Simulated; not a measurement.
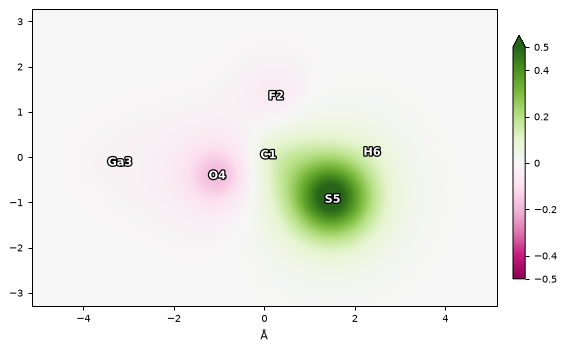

The picture shows: CHFGaOS (charge +1). The HOMO on a plane 0.8 Å above the molecular plane (values in Å⁻³ᐟ²; the overall sign is arbitrary).

Geometry: B3LYP-D3(BJ)/def2-SVP.

Method: isolated molecule in a Gaussian basis; Kohn-Sham density functional theory, functional PBE0.

```xyz
6

C    -0.0757    0.1002   -2.3138
F     0.2689   -1.1017   -2.7162
Ga    2.1678    0.6119    0.0428
O     0.5541    0.6399   -1.4148
S    -1.4207    0.8338   -3.1074
H    -1.6531   -0.2088   -3.9433
```

Q: What is the character of this orbital?

A: By Hirshfeld shares it lies mainly on S5 (about 75 %), O4 (about 10 %) and C1 (about 10 %); it changes sign across the molecular plane (π type); π-antibonding (a node) across C1–O4. Its energy is −13.16 eV.

Timing: the run behind this (6 atoms in its input) took 6.6 s of wall time on one thread of AMD EPYC 9R45 (Zen 5). The host was shared, and the program was a development build.
